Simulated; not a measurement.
Sb$_{2}$PbSe$_{4}$

```
Sb Pb Se
1.0
    -0.00115    0.00627    4.11987
     4.05700    5.89822    0.01011
    -4.20943    6.01293    0.01445
Sb Pb Se
2 1 4
Direct
  0.49564 0.99668 0.53682
  0.49538 0.50277 0.03576
  0.99269 0.00269 0.98658
  0.49178 0.72556 0.23677
  0.49214 0.25016 0.70418
  0.99391 0.25540 0.23721
  0.99430 0.74178 0.72781
```

Space group P1; a cell that goes back to a database of computed crystals (as listed there, or changed since), not necessarily the ambient phase; started from the Li2MnBr4-65 prototype, which need not be the ambient phase; changed on purpose from its base cell (shaken).

Theory: DFT, PBEsol, plane waves, PAW.

The density is the valence pseudo-density of a PAW calculation; it isn't the true density close to the nuclei.

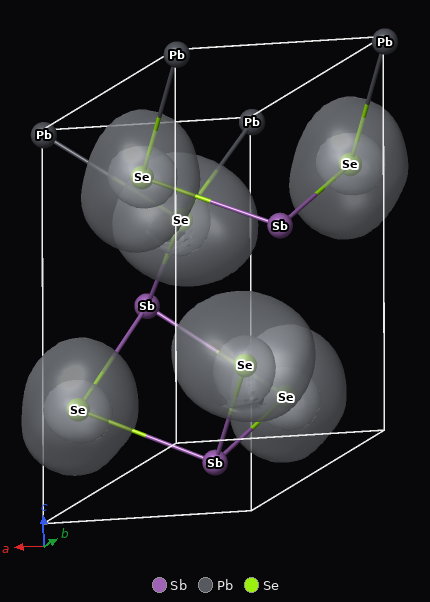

Figure 1. Isosurface of the electron localisation function at 0.7 (grey), seen at an oblique angle. Core shells and regions of very low density are left out. Sticks mark near contacts.

> Where are the electrons localised?

The ELF exceeds this value in four regions wrapped around Se (the valence shell of each), counted in one cell of 7 atoms. Regions shared between cells count once. Profiles from the grid: Sb–Se (2.52 Å): the ELF is about 0.60 at the midpoint. Pb–Se (3.00 Å): the ELF is about 0.35 at the midpoint.

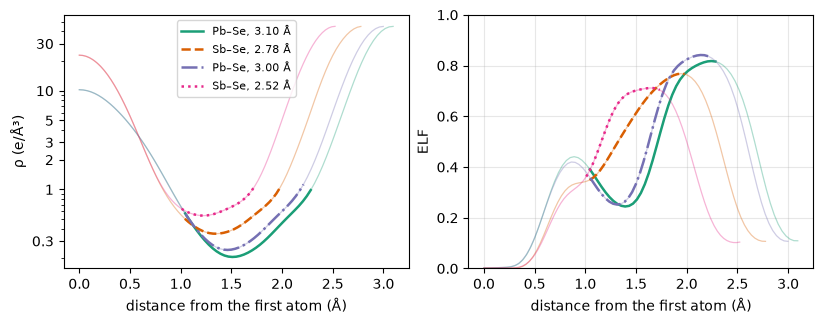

Figure 2. Valence pseudo-density and ELF along straight lines between neighbouring atoms. Thin, pale parts lie inside the atomic spheres.

> What can be read from the curves?

Pb–Se (3.10 Å): the density is about 0.21 e/Å³ at the midpoint; the ELF is about 0.30 at the midpoint.
Sb–Se (2.78 Å): the density is about 0.36 e/Å³ at the midpoint; the ELF is about 0.55 at the midpoint.
Pb–Se (3.00 Å): ρ at the midpoint is about 0.25 e/Å³; the ELF is about 0.35 at the midpoint.
Sb–Se (2.52 Å): ρ is about 0.55 e/Å³ halfway; the ELF is about 0.60 at the midpoint.

Timing: the PBEsol relaxation behind this (7 atoms in its input) needed 5.4 min (wall time) on 4 threads of Intel Xeon at 2.5 GHz (Skylake/Cascade Lake), with a peak memory of 0.85 GiB. The command was `dft run input.yaml --threads 4 --pin off --max-ram 4608MiB --backend cpu --events-out ev --progress --plain --runs-dir out`. The host was shared, so the time is rough. The program was a development build.
